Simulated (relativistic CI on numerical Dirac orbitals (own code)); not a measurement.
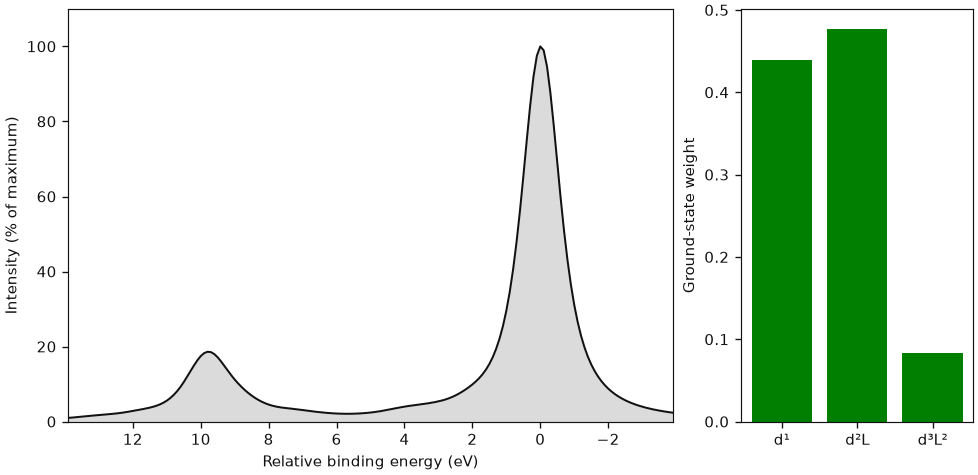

1s photoemission of nominal V⁴⁺ (d¹) with Δ = 2.4, U_dd = 5.3, U_pd = 6.4, 10Dq = −0.35 (ligand 0), V(eg) = 1.02, V(t2g) = −1.74 eV, final-state hopping scaled by 1. Charge-transfer multiplet model of a cubic metal–ligand cluster, up to 2 ligand holes (L), atomic integrals computed for Dirac–Coulomb–Breit ions and scaled by 0.8, 20 K, Voigt broadening (Lorentzian 1.1 eV, Gaussian 0.6 eV). Energies are counted from the highest peak in the lower part of the range.

### What does the figure show?

The main maxima lie at 0.0 eV (100) and 9.8 eV (19), heights in % of the largest. The ground state is 44 % d¹, 48 % d²L and 8 % d³L², with 1.64 d electrons and S = 0.50.
